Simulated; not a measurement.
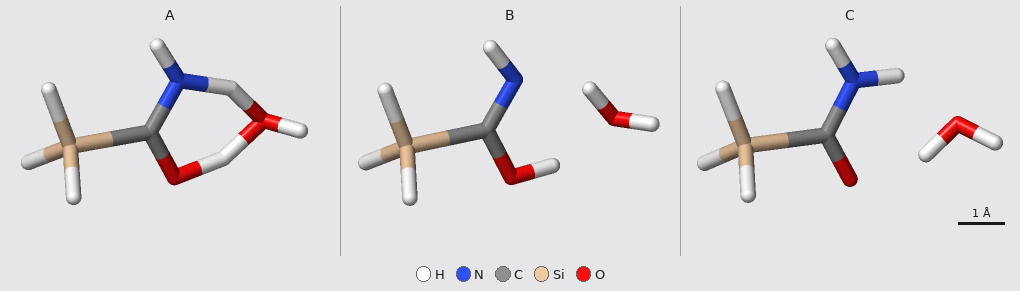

Three geometries of CH$_{7}$NO$_{2}$Si: a saddle point and the two minima that it joins, in shuffled order. A stick model, seen at a tilt. Sticks join atoms that are closer than about 1.2 times the sum of their covalent radii (a little more with hydrogen).

Stationary points at PBE0-D4/def2-TZVP, single-point energies with wB97M-V, PBE-QIDH, r2SCAN0-D4 (def2-TZVPP where no basis is named). The energies are electronic, without zero-point or thermal terms, and both ends are the minima reached downhill from the saddle, with any fragments still in contact.

### Identify the saddle point and describe the reaction.

Frame A is the saddle point. From C over the saddle to B, bonds form: H–O (2.00 → 1.20 → 0.98 Å), H–O (1.86 → 1.20 → 0.99 Å). Bonds break: H–N (1.02 → 1.30 → 1.87 Å), H–O (0.98 → 1.23 → 1.74 Å). The saddle has one imaginary mode, 1521i cm⁻¹. With wB97M-V the barrier is 21.5 kcal/mol from C and 12.6 kcal/mol from B, and B lies 8.9 kcal/mol above C.

```tsv
level	barrier from C (kcal/mol)	barrier from B (kcal/mol)	B less C (kcal/mol)
wB97M-V	21.5	12.6	8.9
PBE-QIDH	20.2	11.1	9.1
r2SCAN0-D4	19.4	9.9	9.5
```

Time and hardware: 12 timed runs behind this (inputs of 12 atoms) took 1.2 to 50 s of wall time each (median 1.9 s), on 8 threads of Intel Xeon 6975P-C. For example: r2SCAN0-D4/def2-TZVPP (3 runs), 1.2 s each; PBE0-D4/def2-TZVP vibrational analysis (3 runs), 48 to 50 s each. Each time covers all that its run computed. The hosts were shared, so the times are rough. The program was a development build.
